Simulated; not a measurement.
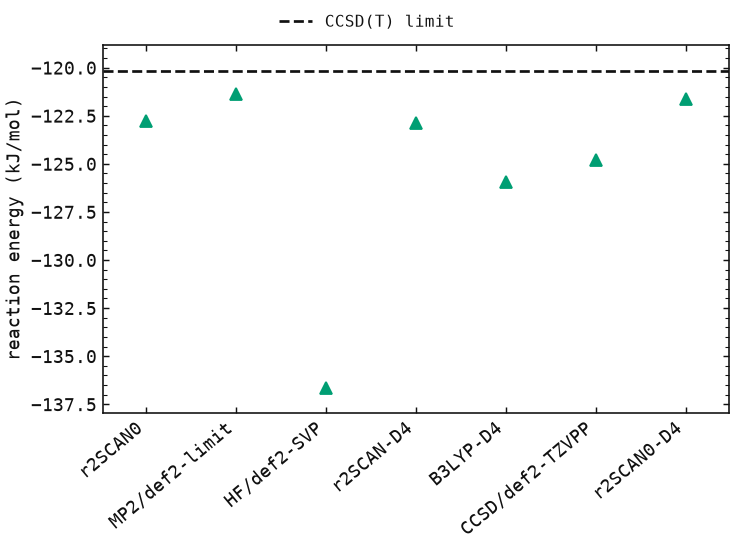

Electronic reaction energy of CH₆AlBO (OB[CH2][AlH2]) + H₂O (O) → AlH₃O ([OH][AlH2]) + CH₅BO (CBO) (SMILES in brackets) at several levels (functionals in def2-TZVPP unless a basis is named), isolated molecules at PBE0-D4 triple-zeta geometries, minima by their frequencies, no zero-point or thermal terms. The line is frozen-core CCSD(T) at the basis limit (MP2 extrapolated from triple and quadruple zeta, plus CCSD(T) less MP2 in a smaller set). No dispersion term is added to r2SCAN0. The distance of HF/def2-SVP and CCSD/def2-TZVPP to the limit includes basis error.

### What do zero-point energy and temperature add?

Zero-point change 4.3 kJ/mol; at 298.15 K and 1 bar the CCSD(T) limit plus thermal terms gives an enthalpy of reaction of −119.1 and a free energy of −120.0 kJ/mol (harmonic PBE0-D4 modes, ideal gas).

### What range do the values span, the line included?

From −136.6 kJ/mol (HF/def2-SVP) to −120.2 kJ/mol (CCSD(T) limit).

Known limits of this run: one conformer of each flexible molecule.
